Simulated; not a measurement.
# Geometry relaxation, with input and output: Ga48O72Si (part 1 of 3)

System: Ga48O72Si (defect cell, 121 atoms in the cell).
Method: DFT, PBEsol, PAW, plane waves.

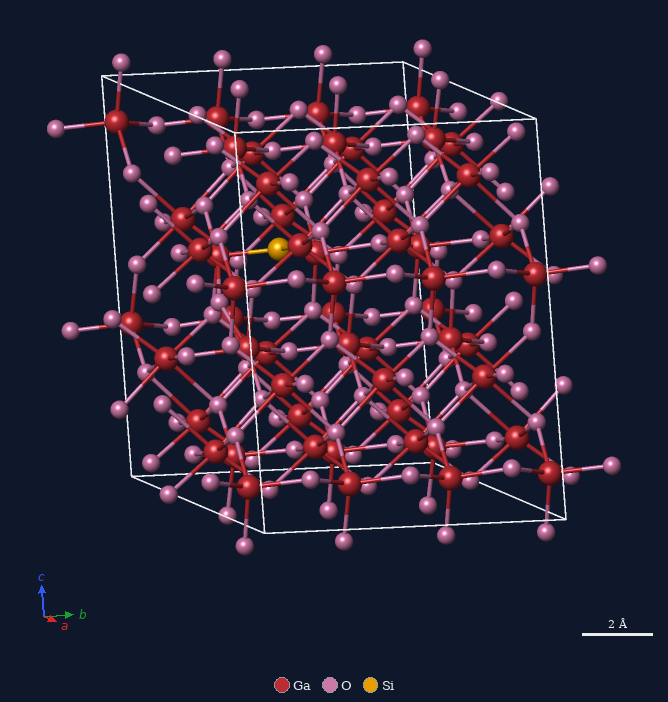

**Figure 1.** The structure as given in the input (ball-and-stick view of the cell of the calculation, seen slightly off an axis; bonded neighbours outside the cell are drawn too). An atom can appear more than once, as a periodic image.

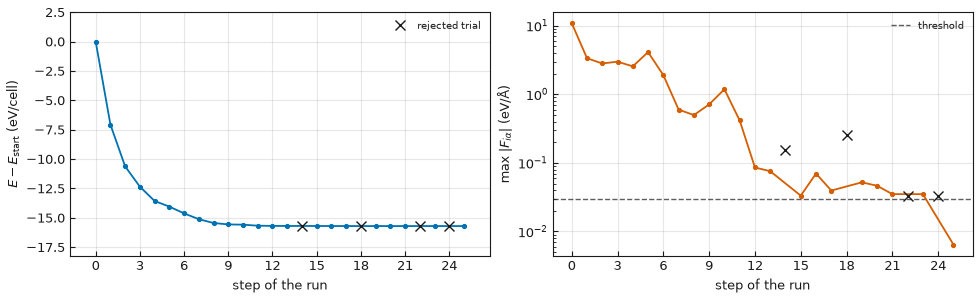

**Figure 2.** Progress of the relaxation, step by step (the first geometry is step 0 here and step 1 in the log).

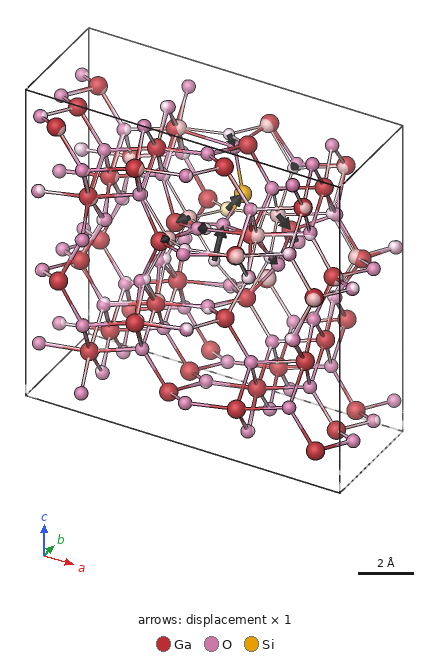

**Figure 3.** Start (faint) and end (solid) with the displacements as black arrows, at true length (ball-and-stick view of the cell of the calculation (origin shifted), seen slightly off an axis). O120 moves most: 1.37 Å. By element the largest moves are O 1.37 Å, Si 0.85 Å, Ga 0.75 Å. The lattice vectors keep their values. Among the contacts that change: Ga2–Si121 1.856 → 2.981 Å, O99–Si121 2.853 → 1.807 Å, Ga37–O120 1.882 → 2.821 Å, O120–Si121 2.416 → 1.618 Å. New bonds form: O120–Si121 (2.42 → 1.62 Å), O99–Si121 (2.85 → 1.81 Å). Bonds break: Ga28–O109 (2.04 → 2.74 Å), Ga28–O111 (2.06 → 2.69 Å), Ga2–Si121 (1.86 → 2.98 Å), Ga37–O120 (1.88 → 2.82 Å). Among the angles that change: O56–Ga2–O120 165.8° → 106.5°, O49–Ga2–O120 66.2° → 98.8°, O92–Ga26–O103 95.0° → 124.7°. After 25 geometry steps the energy has fallen by 15.700 eV per cell of the calculation. The largest force component goes from 11 to 0.0065 eV/Å. The line search rejected the trial steps at points 14, 18, 22, 24 (counted from 0) and went back. (Atoms are counted from 1 in the order of the input.)

The input and output of the run follow.

**The input**
```yaml
crystal:
  lattice:
    - [12.277475, 0.000000, 0.000875]
    - [0.000000, 9.141769, 0.000000]
    - [-2.757181, 0.000000, 11.289146]
  atoms:
    - { symbol: Ga, position: [0.410917, 0.168990, 0.104860] }
    - { symbol: Ga, position: [0.407907, 0.166702, 0.602623] }
    - { symbol: Ga, position: [0.406783, 0.499840, 0.102048] }
    - { symbol: Ga, position: [0.407606, 0.492330, 0.599070] }
    - { symbol: Ga, position: [0.408543, 0.834831, 0.102444] }
    - { symbol: Ga, position: [0.408750, 0.831915, 0.602833] }
    - { symbol: Ga, position: [0.159593, 0.166125, 0.154792] }
    - { symbol: Ga, position: [0.161293, 0.164718, 0.659626] }
    - { symbol: Ga, position: [0.159382, 0.504113, 0.157225] }
    - { symbol: Ga, position: [0.158125, 0.496457, 0.655511] }
    - { symbol: Ga, position: [0.161648, 0.831880, 0.157053] }
    - { symbol: Ga, position: [0.160051, 0.834536, 0.655318] }
    - { symbol: Ga, position: [0.087589, 0.998902, 0.394385] }
    - { symbol: Ga, position: [0.090790, 0.999614, 0.898140] }
    - { symbol: Ga, position: [0.090437, 0.330951, 0.397546] }
    - { symbol: Ga, position: [0.090188, 0.333192, 0.895290] }
    - { symbol: Ga, position: [0.089665, 0.669458, 0.396268] }
    - { symbol: Ga, position: [0.091492, 0.666019, 0.895819] }
    - { symbol: Ga, position: [0.910661, 0.996889, 0.102819] }
    - { symbol: Ga, position: [0.908234, 0.998642, 0.599356] }
    - { symbol: Ga, position: [0.908951, 0.332484, 0.099451] }
    - { symbol: Ga, position: [0.907856, 0.331436, 0.601036] }
    - { symbol: Ga, position: [0.907388, 0.667630, 0.101825] }
    - { symbol: Ga, position: [0.907534, 0.661118, 0.600600] }
    - { symbol: Ga, position: [0.659592, 0.003632, 0.155657] }
    - { symbol: Ga, position: [0.657560, 0.002642, 0.658775] }
    - { symbol: Ga, position: [0.659801, 0.333816, 0.156186] }
    - { symbol: Ga, position: [0.657788, 0.333791, 0.658702] }
    - { symbol: Ga, position: [0.655621, 0.669724, 0.157692] }
    - { symbol: Ga, position: [0.661864, 0.659907, 0.659686] }
    - { symbol: Ga, position: [0.340810, 0.999288, 0.342704] }
    - { symbol: Ga, position: [0.340910, 0.995157, 0.843211] }
    - { symbol: Ga, position: [0.342927, 0.330121, 0.345219] }
    - { symbol: Ga, position: [0.342930, 0.332479, 0.843370] }
    - { symbol: Ga, position: [0.341640, 0.665552, 0.344058] }
    - { symbol: Ga, position: [0.342609, 0.664879, 0.843774] }
    - { symbol: Ga, position: [0.591679, 0.163438, 0.398641] }
    - { symbol: Ga, position: [0.593439, 0.168585, 0.898035] }
    - { symbol: Ga, position: [0.591106, 0.496534, 0.396726] }
    - { symbol: Ga, position: [0.592316, 0.500335, 0.898543] }
    - { symbol: Ga, position: [0.591535, 0.836666, 0.397954] }
    - { symbol: Ga, position: [0.590236, 0.829917, 0.897174] }
    - { symbol: Ga, position: [0.839771, 0.165779, 0.341616] }
    - { symbol: Ga, position: [0.841842, 0.165324, 0.844394] }
    - { symbol: Ga, position: [0.840071, 0.501935, 0.342406] }
    - { symbol: Ga, position: [0.838481, 0.498853, 0.842223] }
    - { symbol: Ga, position: [0.843193, 0.831991, 0.340250] }
    - { symbol: Ga, position: [0.840412, 0.831365, 0.842204] }
    - { symbol: O, position: [0.333173, 0.165956, 0.445522] }
    - { symbol: O, position: [0.335666, 0.164669, 0.944410] }
    - { symbol: O, position: [0.332722, 0.499408, 0.444258] }
    - { symbol: O, position: [0.337470, 0.499575, 0.945933] }
    - { symbol: O, position: [0.335383, 0.832622, 0.445968] }
    - { symbol: O, position: [0.332987, 0.831223, 0.946326] }
    - { symbol: O, position: [0.324260, 0.166045, 0.218472] }
    - { symbol: O, position: [0.329599, 0.166393, 0.716856] }
    - { symbol: O, position: [0.329582, 0.502602, 0.219578] }
    - { symbol: O, position: [0.326118, 0.499861, 0.719581] }
    - { symbol: O, position: [0.327154, 0.837407, 0.219056] }
    - { symbol: O, position: [0.325210, 0.835148, 0.720185] }
    - { symbol: O, position: [0.004745, 0.168846, 0.368009] }
    - { symbol: O, position: [0.004868, 0.167783, 0.871240] }
    - { symbol: O, position: [0.006589, 0.500236, 0.372871] }
    - { symbol: O, position: [0.005052, 0.498607, 0.873785] }
    - { symbol: O, position: [0.003575, 0.833125, 0.369682] }
    - { symbol: O, position: [0.006909, 0.832721, 0.874505] }
    - { symbol: O, position: [0.162019, 0.999212, 0.056510] }
    - { symbol: O, position: [0.165979, 0.999909, 0.552443] }
    - { symbol: O, position: [0.162767, 0.334116, 0.053309] }
    - { symbol: O, position: [0.165360, 0.335616, 0.551573] }
    - { symbol: O, position: [0.165438, 0.666973, 0.054581] }
    - { symbol: O, position: [0.163573, 0.669631, 0.552612] }
    - { symbol: O, position: [0.836153, 0.003742, 0.446171] }
    - { symbol: O, position: [0.833738, 0.002050, 0.944589] }
    - { symbol: O, position: [0.833547, 0.333760, 0.448269] }
    - { symbol: O, position: [0.831013, 0.332627, 0.944416] }
    - { symbol: O, position: [0.832471, 0.665713, 0.444313] }
    - { symbol: O, position: [0.836077, 0.669629, 0.948380] }
    - { symbol: O, position: [0.172938, 0.000435, 0.283705] }
    - { symbol: O, position: [0.174621, 0.001869, 0.781237] }
    - { symbol: O, position: [0.174180, 0.334382, 0.283680] }
    - { symbol: O, position: [0.173500, 0.328997, 0.783951] }
    - { symbol: O, position: [0.171779, 0.668335, 0.279768] }
    - { symbol: O, position: [0.173960, 0.668780, 0.781550] }
    - { symbol: O, position: [0.829040, 0.000290, 0.218935] }
    - { symbol: O, position: [0.827703, 0.995367, 0.715759] }
    - { symbol: O, position: [0.829482, 0.334246, 0.215819] }
    - { symbol: O, position: [0.829367, 0.332408, 0.718687] }
    - { symbol: O, position: [0.826944, 0.666926, 0.217148] }
    - { symbol: O, position: [0.824964, 0.664851, 0.721530] }
    - { symbol: O, position: [0.495806, 0.998588, 0.125451] }
    - { symbol: O, position: [0.493888, 0.003657, 0.627335] }
    - { symbol: O, position: [0.495814, 0.335152, 0.125471] }
    - { symbol: O, position: [0.495164, 0.671203, 0.127776] }
    - { symbol: O, position: [0.495012, 0.667496, 0.629113] }
    - { symbol: O, position: [0.503289, 0.997134, 0.371574] }
    - { symbol: O, position: [0.504376, 0.001229, 0.872228] }
    - { symbol: O, position: [0.506773, 0.336340, 0.372783] }
    - { symbol: O, position: [0.502165, 0.332983, 0.872882] }
    - { symbol: O, position: [0.502696, 0.666065, 0.371445] }
    - { symbol: O, position: [0.503036, 0.665997, 0.871794] }
    - { symbol: O, position: [0.665100, 0.169412, 0.055572] }
    - { symbol: O, position: [0.666311, 0.162434, 0.557139] }
    - { symbol: O, position: [0.662381, 0.497135, 0.053366] }
    - { symbol: O, position: [0.664133, 0.499662, 0.555854] }
    - { symbol: O, position: [0.666331, 0.834513, 0.055300] }
    - { symbol: O, position: [0.662316, 0.830546, 0.555069] }
    - { symbol: O, position: [0.674177, 0.163723, 0.283129] }
    - { symbol: O, position: [0.675810, 0.167995, 0.779848] }
    - { symbol: O, position: [0.672711, 0.498214, 0.279204] }
    - { symbol: O, position: [0.673622, 0.497133, 0.783504] }
    - { symbol: O, position: [0.673420, 0.833422, 0.281830] }
    - { symbol: O, position: [0.673988, 0.836101, 0.782013] }
    - { symbol: O, position: [0.998861, 0.165930, 0.128304] }
    - { symbol: O, position: [0.996923, 0.169445, 0.627817] }
    - { symbol: O, position: [0.993752, 0.499706, 0.126388] }
    - { symbol: O, position: [0.995406, 0.497862, 0.630210] }
    - { symbol: O, position: [0.997597, 0.834623, 0.132944] }
    - { symbol: O, position: [0.998130, 0.833405, 0.628774] }
    - { symbol: O, position: [0.497810, 0.121519, 0.501062] }
    - { symbol: Si, position: [0.497813, 0.332419, 0.626343] }
  symmetry: { detect: false }
kpoints:
  mp_grid: { grid: [1, 1, 1], shift: [0.25, 0.25, 0.25] }
hamiltonian:
  xc: pbesol
scf:
  occupations: { method: fermi_dirac, width: 0.01 }
relax:
  f_tol: 0.03
  max_steps: 80
  escape_saddle: false
  adjacent_minimum: "off"
output:
  forces: true
  eigenvalues: true
  populations: true
```

Command:
```bash
dft run in.yaml --threads 4 --pin off --max-ram 58900MiB --runs-dir r --events-out ev --progress --plain --backend cuda --devices 0, --max-vram 37GiB
```

**What the program printed**
```
Pseudopotentials: kind: paw
Functional definition: PBEsol
  exchange = pbesol_x
  correlation = pbesol_c
Crystal: 121 atoms, lattice volume = 1267.091 Å³
Basis set: ecut = 420 eV, 24771 PW (Γ), exchange–correlation on 180×128×160 points (8 copies of the dense FFT grid, shifted against one another)
Bands: 651, of which v1, the nominal top of the filled ones, is band 530 counted from 1 (529 counted from 0)
Symmetry: 1 space group operations
k-points: 1
Non-local potential: Ga, projectors of the file, l = 0: 2, l = 1: 2, l = 2: 3, l = 3: 1
Non-local potential: O, projectors of the file, l = 0: 2, l = 1: 2, l = 2: 1
Non-local potential: Si, projectors of the file, l = 0: 2, l = 1: 2, l = 2: 2
PAW form: soft (Blöchl's): semilocal exchange-correlation on the pseudo side does not see the compensation charge
PAW frozen core: Ga, regenerated for the run's functional, and the local potential with it (the file was generated under x = pbe(κ = 0.804, μ = 0.2195149727645171), c = pbe(β = 0.06672455060314922))
PAW frozen core: O, regenerated for the run's functional, and the local potential with it (the file was generated under x = pbe(κ = 0.804, μ = 0.2195149727645171), c = pbe(β = 0.06672455060314922))
PAW frozen core: Si, regenerated for the run's functional, and the local potential with it (the file was generated under x = pbe(κ = 0.804, μ = 0.2195149727645171), c = pbe(β = 0.06672455060314922))
PAW one-centre angular grid: Ga, 590 points (default); XC on 64 Gauss nodes
PAW one-centre angular grid: O, 110 points (default); XC on 64 Gauss nodes
PAW one-centre angular grid: Si, 110 points (default); XC on 64 Gauss nodes
Initial density: superposition of atomic densities (neutral atoms: chi_scale 0, normalization atom), corrected by the library's trained network
Initial wavefunctions: pseudopotential atomic-orbital guess
Functional: x = pbesol(κ = 0.804, μ = 0.12345679012345678), c = pbesol(β = 0.046)
SCF iter   1: F=—  HF=-220703.102060 eV  |F-HF|=—  |Δ(HF+E_count)|=         —  Δρ=2.12e-2  dr2=4.79e0  ethr=1.77e-3  ⟨swp⟩=6.0  Hψ=2475  notcnv=0  defer=13
preconditioner: auto → Resta (q_TF=auto, 2.648 Å⁻¹)  ε∞=4.8  [insulator: Δε(μ)=0.371 eV  Ē_g=17.454 eV  σ=0.010 eV  W_gap=1.00  n_scr=390 (ndim 8)  ℏωp=34.0 eV  f_vac=0.013  D(μ)=0.00/eV (n_scr^D=0)  ε∞_Penn≈4.8]
SCF iter   2: F=—  HF=-220702.836250 eV  |F-HF|=—  |Δ(HF+E_count)|=   2.66e-1  Δρ=2.35e-2  dr2=8.85e0  ethr=4.52e-4  ⟨swp⟩=3.0  Hψ=1286  notcnv=0  defer=116
SCF iter   3: F=—  HF=-220702.295158 eV  |F-HF|=—  |Δ(HF+E_count)|=   5.41e-1  Δρ=1.22e-2  dr2=1.88e0  ethr=4.52e-4  ⟨swp⟩=3.0  Hψ=1286  notcnv=0  defer=116
SCF iter   4: F=—  HF=-220702.140915 eV  |F-HF|=—  |Δ(HF+E_count)|=   1.54e-1  Δρ=8.00e-3  dr2=6.92e-1  ethr=1.78e-4  ⟨swp⟩=2.0  Hψ=754  notcnv=0  defer=116
SCF iter   5: F=—  HF=-220702.112821 eV  |F-HF|=—  |Δ(HF+E_count)|=   2.81e-2  Δρ=6.56e-3  dr2=3.32e-1  ethr=6.53e-5  ⟨swp⟩=2.0  Hψ=544  notcnv=0  defer=116
SCF iter   6: F=—  HF=-220702.095119 eV  |F-HF|=—  |Δ(HF+E_count)|=   1.77e-2  Δρ=5.17e-3  dr2=3.46e-1  ethr=3.14e-5  ⟨swp⟩=2.0  Hψ=1070  notcnv=0  defer=116
SCF iter   7: F=—  HF=-220702.106038 eV  |F-HF|=—  |Δ(HF+E_count)|=   1.09e-2  Δρ=6.85e-3  dr2=5.00e-1  ethr=3.14e-5  ⟨swp⟩=2.0  Hψ=544  notcnv=0  defer=116
SCF iter   8: F=—  HF=-220702.086235 eV  |F-HF|=—  |Δ(HF+E_count)|=   1.98e-2  Δρ=3.91e-3  dr2=1.62e-1  ethr=3.14e-5  ⟨swp⟩=1.0  Hψ=749  notcnv=0  defer=116
SCF iter   9: F=—  HF=-220702.084653 eV  |F-HF|=—  |Δ(HF+E_count)|=   1.58e-3  Δρ=1.23e-3  dr2=1.80e-2  ethr=1.53e-5  ⟨swp⟩=2.0  Hψ=536  notcnv=0  defer=116
SCF iter  10: F=—  HF=-220702.086445 eV  |F-HF|=—  |Δ(HF+E_count)|=   1.79e-3  Δρ=6.92e-4  dr2=6.03e-3  ethr=1.70e-6  ⟨swp⟩=1.0  Hψ=535  notcnv=0  defer=116
SCF iter  11: F=—  HF=-220702.086312 eV  |F-HF|=—  |Δ(HF+E_count)|=   1.33e-4  Δρ=3.87e-4  dr2=1.83e-3  ethr=5.69e-7  ⟨swp⟩=1.0  Hψ=535  notcnv=0  defer=116
SCF iter  12: F=-220702.086253 eV  HF=-220702.086271 eV  |F-HF|=1.78e-5  |Δ(HF+E_count)|=   4.07e-5  Δρ=4.60e-5  dr2=2.20e-5  ethr=2.12e-9  ⟨swp⟩=11.0  Hψ=3723  notcnv=0
SCF 1 converged in 12 iterations: F = -220702.086253 eV  dr2 = 2.20e-5
  greatest PAW one-centre occupation: 0.998 electrons in one spin orbital (limit 2), on the Ga atom at site 31 (counted from 0), in its partial waves of l = 2
relax step   1: F+E_penalty+E_count = -220702.08625332 eV  Δ(F+E_penalty+E_count) = +0.000e0 eV  max|allowed force component| = 1.088e1 eV/Å  Δτ_max = 0.0000 Å  (12 SCF iters, dr2 threshold 2.25e-5 eV, accepted)
Initial density: handed on by an earlier stage of this run
Initial wavefunctions: those handed on with the density
iter 1 solved again at ethr=1.00e-3 eV; its pass at ethr=3.10e-3 eV (dr2=1.06e1 eV) is discarded
SCF iter   1: F=—  HF=-220710.993339 eV  |F-HF|=—  |Δ(HF+E_count)|=         —  Δρ=2.45e-2  dr2=1.06e1  ethr=1.00e-3  ⟨swp⟩=1.0  Hψ=2043  notcnv=0  defer=108
preconditioner: auto → Resta (q_TF=auto, 2.648 Å⁻¹)  ε∞=4.8  [insulator: Δε(μ)=0.670 eV  Ē_g=17.524 eV  σ=0.010 eV  W_gap=1.00  n_scr=390 (ndim 8)  ℏωp=34.0 eV  f_vac=0.009  D(μ)=0.00/eV (n_scr^D=0)  ε∞_Penn≈4.8]
SCF iter   2: F=—  HF=-220709.318605 eV  |F-HF|=—  |Δ(HF+E_count)|=    1.67e0  Δρ=8.89e-3  dr2=6.45e-1  ethr=1.00e-3  ⟨swp⟩=3.0  Hψ=1002  notcnv=0  defer=108
SCF iter   3: F=—  HF=-220709.180178 eV  |F-HF|=—  |Δ(HF+E_count)|=   1.38e-1  Δρ=5.44e-3  dr2=2.71e-1  ethr=6.09e-5  ⟨swp⟩=3.0  Hψ=1214  notcnv=0  defer=116
SCF iter   4: F=—  HF=-220709.217481 eV  |F-HF|=—  |Δ(HF+E_count)|=   3.73e-2  Δρ=1.09e-2  dr2=1.44e0  ethr=2.56e-5  ⟨swp⟩=3.0  Hψ=1071  notcnv=0  defer=116  recentre
SCF iter   5: F=—  HF=-220709.177950 eV  |F-HF|=—  |Δ(HF+E_count)|=   3.95e-2  Δρ=9.09e-3  dr2=1.09e0  ethr=2.56e-5  ⟨swp⟩=2.0  Hψ=1070  notcnv=0  defer=116
relax step   2: F+E_penalty+E_count = -220709.15587059 eV  Δ(F+E_penalty+E_count) = -7.070e0 eV  max|allowed force component| = 3.357e0 eV/Å  Δτ_max = 0.1949 Å  (12 SCF iters, dr2 threshold 1.00e-4 eV, accepted)
preconditioner: auto → Resta (q_TF=auto, 2.648 Å⁻¹)  ε∞=4.8  [insulator: Δε(μ)=0.827 eV  Ē_g=17.500 eV  σ=0.010 eV  W_gap=1.00  n_scr=390 (ndim 8)  ℏωp=34.0 eV  f_vac=0.009  D(μ)=0.00/eV (n_scr^D=0)  ε∞_Penn≈4.8]
relax step   3: F+E_penalty+E_count = -220712.70878266 eV  Δ(F+E_penalty+E_count) = -3.553e0 eV  max|allowed force component| = 2.811e0 eV/Å  Δτ_max = 0.1945 Å  (11 SCF iters, dr2 threshold 1.00e-4 eV, accepted)
preconditioner: auto → Resta (q_TF=auto, 2.648 Å⁻¹)  ε∞=4.8  [insulator: Δε(μ)=1.112 eV  Ē_g=17.478 eV  σ=0.010 eV  W_gap=1.00  n_scr=390 (ndim 8)  ℏωp=34.0 eV  f_vac=0.009  D(μ)=0.00/eV (n_scr^D=0)  ε∞_Penn≈4.8]
relax step   4: F+E_penalty+E_count = -220714.43569243 eV  Δ(F+E_penalty+E_count) = -1.727e0 eV  max|allowed force component| = 2.990e0 eV/Å  Δτ_max = 0.2000 Å  (6 SCF iters, dr2 threshold 1.00e-4 eV, accepted)
preconditioner: auto → Resta (q_TF=auto, 2.648 Å⁻¹)  ε∞=4.8  [insulator: Δε(μ)=1.263 eV  Ē_g=17.473 eV  σ=0.010 eV  W_gap=1.00  n_scr=390 (ndim 8)  ℏωp=34.0 eV  f_vac=0.009  D(μ)=0.00/eV (n_scr^D=0)  ε∞_Penn≈4.8]
relax step   5: F+E_penalty+E_count = -220715.65249228 eV  Δ(F+E_penalty+E_count) = -1.217e0 eV  max|allowed force component| = 2.554e0 eV/Å  Δτ_max = 0.1949 Å  (6 SCF iters, dr2 threshold 1.00e-4 eV, accepted)
preconditioner: auto → Resta (q_TF=auto, 2.648 Å⁻¹)  ε∞=4.8  [insulator: Δε(μ)=1.430 eV  Ē_g=17.491 eV  σ=0.010 eV  W_gap=1.00  n_scr=390 (ndim 8)  ℏωp=34.0 eV  f_vac=0.009  D(μ)=0.00/eV (n_scr^D=0)  ε∞_Penn≈4.8]
```

The PBEsol relaxation behind this (121 atoms in its input) took 58 s (wall time) on one NVIDIA H100 GPU, with 4 threads of AMD EPYC 7R13. The host was shared, and the program was a development build.
